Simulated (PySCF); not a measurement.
# Run report: C$_{3}$H$_{7}$ClOSi, NMR shielding calculation

The run: NMR shielding calculation of C$_{3}$H$_{7}$ClOSi, SMILES C=CO[SiH2]CCl. Method and program: GIAO LC-wPBE/pcSseg-1 NMR shielding, non-relativistic, gas phase (PySCF 2.14.0).

The run did not end well. The geometry comes from this level: GFN2-xTB.

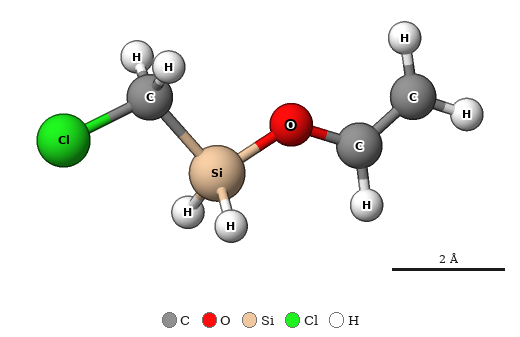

**Figure 1.** The input geometry (ball-and-stick view, seen at a tilt). Bond lengths as drawn: C–C 1.32 Å, C–Cl 1.78 Å, C–H 1.07 to 1.09 Å, C–O 1.35 Å, C–Si 1.90 Å, H–Si 1.46 Å and O–Si 1.62 Å.

## The input
```
{"job": {"kind": "nmr", "xc": "LC-wPBE", "basis": "pcSseg-1", "pop": false, "scf": {"max_cycle": 8}}, "charge": 0, "multiplicity": 1}
C      2.800599     0.313506     0.196736
C      1.739514    -0.426193    -0.070243
O      0.481696     0.054111     0.042826
Si    -0.960655    -0.642390    -0.222153
C     -2.150296     0.781208     0.191001
Cl    -3.814406     0.197647    -0.046666
H      3.791706    -0.086766     0.101117
H      2.700235     1.335178     0.517118
H      1.817443    -1.457337    -0.393064
H     -1.113833    -1.051212    -1.618586
H     -1.185337    -1.776196     0.674910
H     -2.029453     1.645099    -0.458191
H     -2.081601     1.113832     1.224077
```

The first line tells a small driver script what to run in PySCF; the rest is the geometry in Å.

Run on 1 CPU thread, shared host.

Run as:
```bash
OMP_NUM_THREADS=1 python <driver script> task.json out
```

## The program's output
```
final grid: 106112 points
cycle   1  E = -942.9673795795  dE =  8.276e-01  |g| = 6.730e-01  |ddm| = 3.141e+00
cycle   2  E = -942.9876757828  dE = -2.030e-02  |g| = 6.744e-01  |ddm| = 8.973e-01
cycle   3  E = -943.0625851878  dE = -7.491e-02  |g| = 6.902e-02  |ddm| = 4.194e-01
cycle   4  E = -943.0634773555  dE = -8.922e-04  |g| = 3.501e-02  |ddm| = 8.345e-02
cycle   5  E = -943.0637691489  dE = -2.918e-04  |g| = 7.894e-03  |ddm| = 3.437e-02
cycle   6  E = -943.0637856579  dE = -1.651e-05  |g| = 1.739e-03  |ddm| = 1.070e-02
cycle   7  E = -943.0637867801  dE = -1.122e-06  |g| = 7.111e-04  |ddm| = 3.008e-03
cycle   8  E = -943.0637869768  dE = -1.967e-07  |g| = 2.288e-04  |ddm| = 1.480e-03
SCF not converged, last energy = -943.0637869768
```

## What the run reported

| quantity | value |
| --- | --- |
| outcome | not converged |
| total energy | −943.063787 hartree |
| HOMO | −9.86 eV |
| LUMO | 2.56 eV |
| dipole moment | 1.84 D |
| wall time | 10 s |
| peak memory | 0.66 GiB |

## What went wrong

Some settings of this run were drawn to be unusual or wrong. The run did not converge. At least one of its steps failed, so the values that rest on that step are not results.

Hardware used: one thread of Intel Xeon Platinum 8488C. The machine was shared with other jobs.
